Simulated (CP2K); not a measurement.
**triplet C4H8O at 4 levels**

Aim: a comparison of 4 runs (UHF/3-21G, PM3, PM6, GFN1-xTB) of triplet C4H8O. 

Program for the calculation: CP2K 2026.2.

6 further runs of the same task are left out: 4 that didn't finish, 2 set aside as unsound or not needed.

## Step 1: The molecule

C4H8O has 13 atoms, charge 0, and is taken as a triplet. As SMILES of the parent species, `C=COCC`. The coordinates come from a PBE0-D4/def2-TZVP relaxation. This is one conformer, not always the lowest. That shape belongs to the parent species and isn't relaxed for this state.

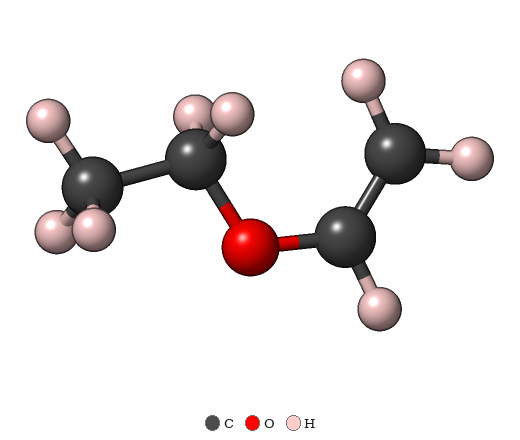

Viewed from a chosen angle; carbon dark grey, oxygen red, hydrogen pink.

## Step 2: A single-point energy at UHF/3-21G (run 1)

The input, mol.inp:

```
&GLOBAL
  PROJECT mol
  RUN_TYPE ENERGY
  PRINT_LEVEL MEDIUM
&END GLOBAL

&FORCE_EVAL
  METHOD QUICKSTEP
  &DFT
    BASIS_SET_FILE_NAME ./3_21g.basis
    POTENTIAL_FILE_NAME POTENTIAL
    CHARGE 0
    MULTIPLICITY 3
    LSD T
    &QS
      METHOD GAPW
      EPS_DEFAULT 1.0E-10
    &END QS
    &MGRID
      CUTOFF 280
      REL_CUTOFF 50
      NGRIDS 4
    &END MGRID
    &POISSON
      PERIODIC NONE
      POISSON_SOLVER MULTIPOLE
    &END POISSON
    &SCF
      SCF_GUESS ATOMIC
      EPS_SCF 1.0E-06
      MAX_SCF 50
      &OT ON
        MINIMIZER DIIS
        PRECONDITIONER FULL_ALL
      &END OT
      &OUTER_SCF
        EPS_SCF 1.0E-06
        MAX_SCF 10
      &END OUTER_SCF
    &END SCF
    &XC
      &XC_FUNCTIONAL NONE
      &END XC_FUNCTIONAL
      &HF
        FRACTION 1
        &SCREENING
          EPS_SCHWARZ 1.0E-10
          SCREEN_ON_INITIAL_P F
        &END SCREENING
        &INTERACTION_POTENTIAL
          POTENTIAL_TYPE COULOMB
        &END INTERACTION_POTENTIAL
        &MEMORY
          MAX_MEMORY 1050
        &END MEMORY
      &END HF
    &END XC
    &PRINT
      &MOMENTS
        PERIODIC F
        REFERENCE COM
        MAX_MOMENT 1
      &END MOMENTS
      &MO_CUBES
        NLUMO 3
        NHOMO -1
        WRITE_CUBE F
      &END MO_CUBES
      &LOWDIN ON
      &END LOWDIN
      &HIRSHFELD OFF
      &END HIRSHFELD
    &END PRINT
  &END DFT
  &SUBSYS
    &CELL
      ABC [angstrom] 11.5 10.3 11.8
      PERIODIC NONE
    &END CELL
    &COORD
      C      4.204900     5.529800     7.502900
      C      4.877800     4.546000     6.912000
      O      5.768500     4.633800     5.910500
      C      6.037800     5.929100     5.408400
      C      7.054100     5.803600     4.304600
      H      3.520700     5.281700     8.302000
      H      4.303200     6.571100     7.229400
      H      4.754000     3.511000     7.213400
      H      5.105200     6.376000     5.040900
      H      6.411800     6.562600     6.222700
      H      7.979300     5.361800     4.679000
      H      6.673600     5.174300     3.498000
      H      7.283900     6.789000     3.894200
    &END COORD
    &KIND C
      BASIS_SET 3-21G
      POTENTIAL ALL
      LEBEDEV_GRID 194
      RADIAL_GRID 100
    &END KIND
    &KIND O
      BASIS_SET 3-21G
      POTENTIAL ALL
      LEBEDEV_GRID 194
      RADIAL_GRID 100
    &END KIND
    &KIND H
      BASIS_SET 3-21G
      POTENTIAL ALL
      LEBEDEV_GRID 194
      RADIAL_GRID 100
    &END KIND
  &END SUBSYS
&END FORCE_EVAL
```

On the command line:

```
$ OMP_NUM_THREADS=1 cp2k.psmp mol.inp > mol.out
```

What it wrote:

```text
CP2K| version string:                                       CP2K version 2026.2
[...]
 GLOBAL| Method name                                                        CP2K
[...]
 GLOBAL| Run type                                                         ENERGY
[...]
 DFT| Spin unrestricted (spin-polarized) Kohn-Sham calculation               UKS
 DFT| Multiplicity                                                             3
[...]
 DFT| Charge                                                                   0
[...]
 QS| Method:                                                                GAPW
[...]
 QS| Density cutoff [a.u.]:                                                140.0
[...]
 QS| Relative density cutoff [a.u.]:                                        25.0
[...]
                             - Atoms:                                         13
[...]
                             - Spherical basis functions:                     61
[...]
 Number of electrons:                                                         21
[...]
     1 OT DIIS     0.15E+00    1.0     0.13794761      -218.7251162510 -2.19E+02
[...]
     4 OT DIIS     0.15E+00    0.6     0.00000098      -229.5369687066 -5.11E-09
  *** SCF run converged in     4 steps ***
[...]
  Overlap energy of the core charge distribution:               0.00001231322060
  Self energy of the core charge distribution:               -200.64489837502853
  Core Hamiltonian energy:                                    -30.34526246615951
  Hartree energy:                                              72.81024035663633
  Exchange-correlation energy:                                  0.00000000000000
  Hartree-Fock Exchange energy:                               -31.81554181910972
[...]
  Dipole moment [Debye]
    X= -0.3096513E+00 Y=  0.1693739E+01 Z=  0.7992920E-01  Total=      1.7236664
[...]
 WARNING : did not converge in ot_eigensolver
 number of iterations          299  exceeded maximum
 current gradient / target gradient   2.0795421065870637E-005  /    1.0000000000000001E-005
[...]
 HOMO - LUMO gap [eV] :   13.740893
 ENERGY| Total FORCE_EVAL ( QS ) energy [hartree]           -229.536968706586066
[...]
```

Run time: 35 s. Hardware: 1 thread of Arm Neoverse V1, shared host; peak memory 0.69 GiB.

## Step 3: A single-point energy at PM3 (run 2)

The input, molecule.pdb:

```
HETATM    1 C    MOL A   1      -1.484  -0.017   1.649  1.00  0.00           C
HETATM    2 C    MOL A   1      -0.811  -1.000   1.058  1.00  0.00           C
HETATM    3 O    MOL A   1       0.080  -0.913   0.056  1.00  0.00           O
HETATM    4 C    MOL A   1       0.349   0.383  -0.446  1.00  0.00           C
HETATM    5 C    MOL A   1       1.365   0.257  -1.550  1.00  0.00           C
HETATM    6 H    MOL A   1      -2.168  -0.265   2.448  1.00  0.00           H
HETATM    7 H    MOL A   1      -1.386   1.025   1.375  1.00  0.00           H
HETATM    8 H    MOL A   1      -0.935  -2.035   1.359  1.00  0.00           H
HETATM    9 H    MOL A   1      -0.584   0.830  -0.813  1.00  0.00           H
HETATM   10 H    MOL A   1       0.723   1.016   0.369  1.00  0.00           H
HETATM   11 H    MOL A   1       2.290  -0.185  -1.175  1.00  0.00           H
HETATM   12 H    MOL A   1       0.985  -0.372  -2.356  1.00  0.00           H
HETATM   13 H    MOL A   1       1.595   1.242  -1.960  1.00  0.00           H
END
```

The input, run.inp:

```
&GLOBAL
  PROJECT_NAME run
  RUN_TYPE ENERGY
  PRINT_LEVEL MEDIUM
&END GLOBAL
&FORCE_EVAL
  METHOD QUICKSTEP
  &DFT
    CHARGE 0
    MULTIPLICITY 3
    SPIN_POLARIZED T
    &QS
      METHOD PM3
      EPS_DEFAULT 1.0E-10
      &SE
        &COULOMB
          CUTOFF [angstrom] 50
          RC_RANGE [angstrom] 0
        &END COULOMB
        &EXCHANGE
          CUTOFF [angstrom] 50
          RC_RANGE [angstrom] 0
        &END EXCHANGE
      &END SE
    &END QS
    &POISSON
      PERIODIC NONE
      POISSON_SOLVER ANALYTIC
    &END POISSON
    &SCF
      SCF_GUESS ATOMIC
      EPS_SCF 1.0E-06
      MAX_SCF 50
      &OT ON
        MINIMIZER DIIS
        PRECONDITIONER FULL_ALL
      &END OT
      &OUTER_SCF
        EPS_SCF 1.0E-06
        MAX_SCF 5
      &END OUTER_SCF
    &END SCF
    &PRINT
      &MOMENTS
        PERIODIC F
        REFERENCE COM
        MAX_MOMENT 1
      &END MOMENTS
      &MO_CUBES
        NLUMO 5
        NHOMO -1
        WRITE_CUBE F
      &END MO_CUBES
      &HIRSHFELD OFF
      &END HIRSHFELD
    &END PRINT
  &END DFT
  &SUBSYS
    &CELL
      ABC [angstrom] 16.5 15.3 16.8
      PERIODIC NONE
    &END CELL
    &TOPOLOGY
      COORD_FILE_NAME molecule.pdb
      COORD_FILE_FORMAT PDB
      CONN_FILE_FORMAT OFF
      &CENTER_COORDINATES
      &END CENTER_COORDINATES
    &END TOPOLOGY
  &END SUBSYS
&END FORCE_EVAL
```

On the command line:

```
$ OMP_NUM_THREADS=1 cp2k.psmp -i run.inp > run.out 2>&1
```

What it wrote:

```text
CP2K| version string:                                       CP2K version 2026.2
[...]
 GLOBAL| Method name                                                        CP2K
[...]
 GLOBAL| Run type                                                         ENERGY
[...]
                             - Atoms:                                         13
[...]
                             - Spherical basis functions:                     28
[...]
 Number of electrons:                                                         16
[...]
     1 OT DIIS     0.15E+00    0.0     0.18550481       -25.7786548093 -2.58E+01
[...]
    10 OT DIIS     0.15E+00    0.0     0.00000093       -32.6352921250 -3.85E-10
  *** SCF run converged in    10 steps ***
  Core-core repulsion energy [eV]:                           2341.01761618333649
  Core Hamiltonian energy [eV]:                             -1357.87712259009049
  Two-electron integral energy [eV]:                        -3742.38390975715993
  Electronic energy [eV]:                                   -3229.06907746867046
  Total energy [eV]:                                         -888.05146128533420
  Atomic reference energy [eV]:                               889.14798076569821
  Heat of formation [kcal/mol]:                                25.28634192897499
[...]
 SE_DIPOLE| Moment [Debye]         -0.06191489      -1.18542452       0.25345781
 SE_DIPOLE| Derivative [a.u.]       0.00000000       0.00000000       0.00000000
 *** WARNING in qs_scf_post_se.F:140 :: Printing of MO cube files not ***
 *** implemented for Semi-Empirical method.                           ***
 ENERGY| Total FORCE_EVAL ( QS ) energy [hartree]            -32.635292125040806
[...]
```

Run time: 1.2 s. Hardware: 1 thread of Arm Neoverse V1, shared host.

## Step 4: The energy at PM6 (run 3)

The input, job.inp:

```
&GLOBAL
 PROJECT job
 RUN_TYPE ENERGY
 PRINT_LEVEL MEDIUM
&END GLOBAL

&FORCE_EVAL
 METHOD QS
 &DFT
  MULTIPLICITY 3
  SPIN_POLARIZED T
  # Quickstep
  &QS
   METHOD PM6
   EPS_DEFAULT 1.0E-10
   &SE
    &COULOMB
     CUTOFF [angstrom] 50
     RC_RANGE [angstrom] 0
    &END COULOMB
    &EXCHANGE
     CUTOFF [angstrom] 50
     RC_RANGE [angstrom] 0
    &END EXCHANGE
   &END SE
  &END QS
  &POISSON
   PERIODIC NONE
   POISSON_SOLVER ANALYTIC
  &END POISSON
  # SCF settings
  &SCF
   SCF_GUESS ATOMIC
   EPS_SCF 1.0E-07
   MAX_SCF 40
   &OT
    MINIMIZER CG
    PRECONDITIONER FULL_SINGLE_INVERSE
   &END OT
   &OUTER_SCF
    EPS_SCF 1.0E-07
    MAX_SCF 10
   &END OUTER_SCF
  &END SCF
  # extra output
  &PRINT
   &MOMENTS
    PERIODIC F
    REFERENCE COM
    MAX_MOMENT 1
   &END MOMENTS
   &MO_CUBES
    NLUMO 3
    NHOMO -1
    WRITE_CUBE F
   &END MO_CUBES
   &HIRSHFELD OFF
   &END HIRSHFELD
  &END PRINT
 &END DFT
 &SUBSYS
  # box in angstrom
  &CELL
   ABC 14.5 13.3 14.8
   PERIODIC NONE
  &END CELL
  &COORD
   SCALED T
   C    0.39344138   0.52855639   0.60830405
   C    0.43984828   0.45458647   0.56837838
   O    0.50127586   0.46118797   0.50070946
   C    0.51984828   0.55857895   0.46678378
   C    0.58993793   0.54914286   0.39220270
   H    0.34625517   0.50990226   0.66229730
   H    0.40022069   0.60684962   0.58982432
   H    0.43131034   0.37676692   0.58874324
   H    0.45553103   0.59218045   0.44195270
   H    0.54564138   0.60621053   0.52180405
   H    0.65374483   0.51592481   0.41750000
   H    0.56369655   0.50182707   0.33770270
   H    0.60578621   0.62323308   0.36447297
  &END COORD
 &END SUBSYS
&END FORCE_EVAL
```

On the command line:

```
$ OMP_NUM_THREADS=1 cp2k.psmp -i job.inp > job.out 2>&1
```

What it wrote:

```text
CP2K| version string:                                       CP2K version 2026.2
[...]
 GLOBAL| Method name                                                        CP2K
[...]
 GLOBAL| Run type                                                         ENERGY
[...]
                             - Atoms:                                         13
[...]
                             - Spherical basis functions:                     28
[...]
 Number of electrons:                                                         16
[...]
     1 OT CG       0.80E-01    0.0     0.13118141       -25.8188245816 -2.58E+01
[...]
    19 OT CG       0.60E+00    0.0     0.00000010       -32.6143243863 -9.07E-12
  *** SCF run converged in    19 steps ***
  Core-core repulsion energy [eV]:                           2372.50152278988480
  Core Hamiltonian energy [eV]:                             -1433.24456530969042
  Two-electron integral energy [eV]:                        -3653.47571515406389
  Electronic energy [eV]:                                   -3259.98242288672236
  Total energy [eV]:                                         -887.48090009683767
  Atomic reference energy [eV]:                               888.20874026569800
  Heat of formation [kcal/mol]:                                16.78439435780489
[...]
 SE_DIPOLE| Moment [Debye]         -0.26680703      -1.66822843       0.55477293
 SE_DIPOLE| Derivative [a.u.]       0.00000000       0.00000000       0.00000000
 *** WARNING in qs_scf_post_se.F:140 :: Printing of MO cube files not ***
 *** implemented for Semi-Empirical method.                           ***
 ENERGY| Total FORCE_EVAL ( QS ) energy [hartree]            -32.614324386262645
[...]
```

It took 1.6 s on 1 thread of Arm Neoverse V1, shared host.

## Step 5: The energy at GFN1-xTB (run 4)

The input, job.inp:

```
&GLOBAL
 PROJECT job
 RUN_TYPE ENERGY
 PRINT_LEVEL MEDIUM
&END GLOBAL

&FORCE_EVAL
 METHOD QUICKSTEP
 &DFT
  MULTIPLICITY 3
  UKS T
  &QS
   METHOD XTB
   EPS_DEFAULT 1.0E-10
   &XTB
    GFN_TYPE 1
    CHECK_ATOMIC_CHARGES F
   &END XTB
  &END QS
  &POISSON
   PERIODIC NONE
   POISSON_SOLVER ANALYTIC
  &END POISSON
  &SCF
   SCF_GUESS ATOMIC
   EPS_SCF 1.0E-06
   MAX_SCF 50
   &OT
    MINIMIZER DIIS
    PRECONDITIONER FULL_ALL
   &END OT
   &OUTER_SCF
    EPS_SCF 1.0E-06
    MAX_SCF 8
   &END OUTER_SCF
  &END SCF
  &PRINT
   &MOMENTS
    PERIODIC F
    REFERENCE COM
    MAX_MOMENT 1
   &END MOMENTS
   &MO_CUBES
    NLUMO 5
    NHOMO -1
    WRITE_CUBE F
   &END MO_CUBES
   &HIRSHFELD OFF
   &END HIRSHFELD
  &END PRINT
 &END DFT
 &SUBSYS
  &CELL
   ABC 14.5 13.3 14.8
   PERIODIC NONE
  &END CELL
  &COORD
   C      5.704900     7.029800     9.002900
   C      6.377800     6.046000     8.412000
   O      7.268500     6.133800     7.410500
   C      7.537800     7.429100     6.908400
   C      8.554100     7.303600     5.804600
   H      5.020700     6.781700     9.802000
   H      5.803200     8.071100     8.729400
   H      6.254000     5.011000     8.713400
   H      6.605200     7.876000     6.540900
   H      7.911800     8.062600     7.722700
   H      9.479300     6.861800     6.179000
   H      8.173600     6.674300     4.998000
   H      8.783900     8.289000     5.394200
  &END COORD
 &END SUBSYS
&END FORCE_EVAL
```

On the command line:

```
$ OMP_NUM_THREADS=1 cp2k.psmp -i job.inp > job.out 2>&1
```

What it wrote:

```text
CP2K| version string:                                       CP2K version 2026.2
[...]
 GLOBAL| Method name                                                        CP2K
[...]
 GLOBAL| Run type                                                         ENERGY
[...]
                             - Atoms:                                         13
[...]
                             - Spherical basis functions:                     36
[...]
 Number of electrons:                                                         16
[...]
     1 OT DIIS     0.15E+00    0.0     0.02968577       -17.1666936414 -1.72E+01
[...]
    10 OT DIIS     0.15E+00    0.0     0.00000065       -17.2461813705 -1.11E-09
  *** SCF run converged in    10 steps ***
[...]
 TB_DIPOLE| Moment [Debye]          0.21364620       1.58731154      -0.48545462
 TB_DIPOLE| Derivative [a.u.]       0.00000000       0.00000000       0.00000000
[...]
 ENERGY| Total FORCE_EVAL ( QS ) energy [hartree]            -17.246181370539020
[...]
```

Run time: 0.5 s. Hardware: 1 thread of Arm Neoverse V1, shared host.

## Step 6: Overview of the runs

| run | level | scheme | cell | energy (Eh) | dipole moment (D) | wall time |
| --- | --- | --- | --- | --- | --- | --- |
| 1 | UHF/3-21G | GAPW | (11.5, 10.3, 11.8) | -229.536969 | 1.72 | 35 s |
| 2 | PM3 | – | (16.5, 15.3, 16.8) | -32.635292 | 1.21 | 1.2 s |
| 3 | PM6 | – | (14.5, 13.3, 14.8) | -32.614324 | 1.78 | 1.6 s |
| 4 | GFN1-xTB | – | (14.5, 13.3, 14.8) | -17.246181 | 1.67 | 0.5 s |

## Step 7: Outcome

| quantity | value |
| --- | --- |
| run 4: total energy | -17.24618 Eh |
| run 4: dipole moment (from atomic charges alone) | 1.67 D |
| run 4: HOMO energy (highest over α and β) | -5.62 eV |
| run 4: dispersion energy | -9.80 kJ/mol |

What this shows: The dipole moment (its size) runs from 1.21 D (PM3) to 1.78 D (PM6). Some of these are taken from atomic charges alone. Force-field and semi-empirical energies have zeros of their own, so their totals don't compare. All runs together took 38 s, the longest 35 s.
